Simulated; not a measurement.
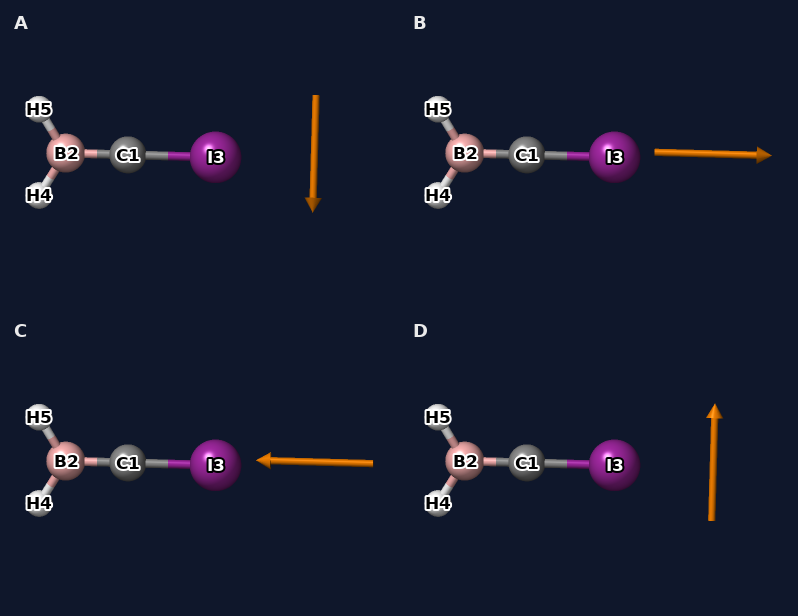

The same molecule four times, each with an arrow. Computed geometry: PBE-D4/def2-SVP optimisation. No frequency run is at hand to confirm it as a minimum. Method: RKS PBE-D4/def2-SVP, core potentials on I.

### Which arrow points along the dipole moment, from the negative to the positive end?

B. The dipole moment is 2.54 D; it points from the side of H4, H5 to the side of I3 (the outermost atoms at the two ends).

The run behind this (5 atoms in its input) took 5.5 s (wall time) on 2 threads of Arm Neoverse V1. The host was shared, so the time is rough. The program was a development build.
